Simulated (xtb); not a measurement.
# GFN1-xTB run of CH6BNSi (SMILES [BH3-][N+]#C[SiH3])

What is the vertical singlet–triplet gap of CH6BNSi at GFN1-xTB? 

The results are computed with xtb 6.7.1.

17 further runs of the same task are left out: 17 set aside as unsound or not needed.

## Step 1: Starting point

The species is CH6BNSi (10 atoms), meant as a singlet with charge 0. SMILES: `[BH3-][N+]#C[SiH3]`. The coordinates come from a GFN2-xTB relaxation.

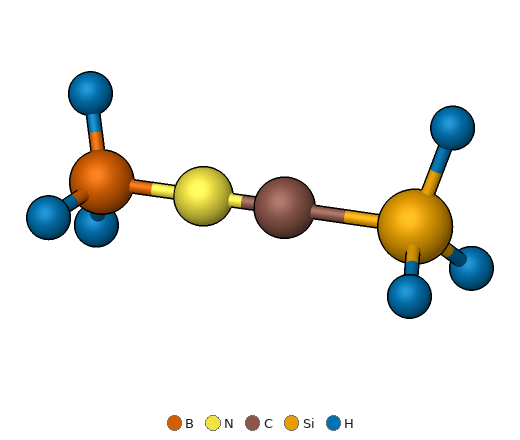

The structure, seen from a chosen angle (boron orange, nitrogen yellow, carbon brown, silicon amber, hydrogen blue).

## Step 2: Energy and forces at GFN1-xTB

File coord:

```
$coord angs
    -0.7063100     1.6691800    -1.2682400  B
    -0.2418800     0.5812200    -0.4397900  N
     0.1283800    -0.2901000     0.2224900  C
     0.7159100    -1.6924800     1.2857100  Si
     0.2363300     2.0280900    -1.9059700  H
    -1.1006400     2.5114100    -0.5204300  H
    -1.5761500     1.2184800    -1.9497700  H
     0.1262400    -2.9106600     0.7338000  H
     0.2430400    -1.4158400     2.6407200  H
     2.1750800    -1.6992900     1.2015000  H
$end
```

Command:

```console
$ xtb coord --gfn 1 --grad | tee coord.out
```

Standard output (excerpt; [...] marks lines left out):

```text
* xtb version 6.7.1
[...]
          :  # basis functions                  34          :
[...]
          :  # electrons                        22          :
[...]
          :  Hamiltonian                  GFN1-xTB          :
[...]
          :  net charge                          0          :
          :  unpaired electrons                  0          :
[...]
   *** convergence criteria satisfied after 11 iterations ***
[...]
         ::                     SUMMARY                     ::
         :::::::::::::::::::::::::::::::::::::::::::::::::::::
         :: total energy             -11.729046515358 Eh    ::
         :: gradient norm              0.043107692289 Eh/a0 ::
         :: HOMO-LUMO gap              3.240614761903 eV    ::
         ::.................................................::
         :: SCC energy               -11.912522808508 Eh    ::
         :: -> electrostatic           0.009983959991 Eh    ::
         :: repulsion energy           0.186213410119 Eh    ::
         :: dispersion energy         -0.002737116968 Eh    ::
         :: halogen bond corr.         0.000000000000 Eh    ::
         :: add. restraining           0.000000000000 Eh    ::
         :: total charge               0.000000000000 e     ::
         :::::::::::::::::::::::::::::::::::::::::::::::::::::
[...]
        11        2.0000           -0.4232223             -11.5165 (HOMO)
        12                         -0.3041319              -8.2759 (LUMO)
[...]
     #   Z sym  total        # sym  WBO       # sym  WBO       # sym  WBO
 ---------------------------------------------------------------------------
     1   5 B    3.613 --     5 H    0.880     6 H    0.880     7 H    0.879
                             2 N    0.857
     2   7 N    3.571 --     3 C    2.496     1 B    0.857     4 Si   0.115
     3   6 C    3.859 --     2 N    2.496     4 Si   1.034
     4  14 Si   4.018 --     3 C    1.034    10 H    0.927     9 H    0.927
                             8 H    0.926     2 N    0.115
     5   1 H    0.998 --     1 B    0.880
     6   1 H    0.998 --     1 B    0.880
     7   1 H    0.998 --     1 B    0.879
     8   1 H    0.991 --     4 Si   0.926
     9   1 H    0.991 --     4 Si   0.927
    10   1 H    0.991 --     4 Si   0.927
 ---------------------------------------------------------------------------
[...]
          | TOTAL ENERGY              -11.729046515358 Eh   |
          | GRADIENT NORM               0.043107692289 Eh/α |
          | HOMO-LUMO GAP               3.240614761903 eV   |
           -------------------------------------------------
[...]
```

Standard error:

```text
normal termination of xtb
```

Wall time 0.087 s (1 thread of AMD EPYC, shared host).

## Step 3: The triplet

File mol.coord:

```
$coord
     -1.334732459084      3.154293052703     -2.396626260295  b
     -0.457086955024      1.098346618155     -0.831082652349  n
      0.242603039879     -0.548209548754      0.420445165468  c
      1.352873829881     -3.198323671407      2.429639775693  si
      0.446598975033      3.832534656092     -3.601761301753  h
     -2.079908161808      4.745877086646     -0.983470167039  h
     -2.978491831329      2.302593488334     -3.684531306012  h
      0.238559025973     -5.500350241903      1.386681030250  h
      0.459279037329     -2.675549836290      4.990237571822  h
      4.110305499151     -3.211192706315      2.270505938738  h
$end
```

Command:

```console
$ xtb mol.coord --gfn 1 --grad -c 0 --uhf 2 --parallel 1 | tee out.txt
```

Standard output (excerpt; [...] marks lines left out):

```text
* xtb version 6.7.1
[...]
          :  # basis functions                  34          :
[...]
          :  # electrons                        22          :
[...]
          :  Hamiltonian                  GFN1-xTB          :
[...]
          :  net charge                          0          :
          :  unpaired electrons                  2          :
[...]
   *** convergence criteria satisfied after 13 iterations ***
[...]
         ::                     SUMMARY                     ::
         :::::::::::::::::::::::::::::::::::::::::::::::::::::
         :: total energy             -11.581394542764 Eh    ::
         :: gradient norm              0.246580226744 Eh/a0 ::
         :: HOMO-LUMO gap              0.000274050847 eV    ::
         ::.................................................::
         :: SCC energy               -11.764870835909 Eh    ::
         :: -> electrostatic           0.006794476773 Eh    ::
         :: repulsion energy           0.186213410114 Eh    ::
         :: dispersion energy         -0.002737116968 Eh    ::
         :: halogen bond corr.         0.000000000000 Eh    ::
         :: add. restraining           0.000000000000 Eh    ::
         :: total charge               0.000000000068 e     ::
         :::::::::::::::::::::::::::::::::::::::::::::::::::::
[...]
        12        0.5013           -0.2718089              -7.3963 (HOMO)
        13        0.4987           -0.2717988              -7.3960 (LUMO)
[...]
          | TOTAL ENERGY              -11.581394542764 Eh   |
          | GRADIENT NORM               0.246580226744 Eh/α |
          | HOMO-LUMO GAP               0.000274050847 eV   |
           -------------------------------------------------
[...]
```

Standard error:

```text
normal termination of xtb
```

Run time: 0.1 s. Hardware: 1 thread of AMD EPYC, shared host.

## Step 4: Results

At GFN1-xTB:

| quantity | value |
| --- | --- |
| singlet: total energy | -11.72905 Eh |
| singlet: dipole moment | 4.19 D |
| singlet: HOMO energy | -11.52 eV |
| singlet: LUMO energy | -8.28 eV |
| singlet: HOMO–LUMO gap | 3.24 eV |
| singlet: dispersion energy | -7.19 kJ/mol |
| singlet: largest force on an atom | 1.908 eV/Å |
| triplet: total energy | -11.58139 Eh |
| triplet: dipole moment | 0.10 D |
| triplet: HOMO energy (partly filled) | -7.40 eV |
| triplet: LUMO energy | -7.40 eV |
| triplet: dispersion energy | -7.19 kJ/mol |
| triplet: largest force on an atom | 9.973 eV/Å |
| vertical energy of the triplet above the singlet | 4.018 eV |

The method runs without spin polarisation, so open shells lack the exchange term that lowers high spin: such gaps come out too high and can have the wrong sign. The largest force (singlet) is 1.91 eV/Å: the shape isn't a stationary point for this species at this level. At this shape the triplet lies 4.02 eV (388 kJ/mol) above the singlet.
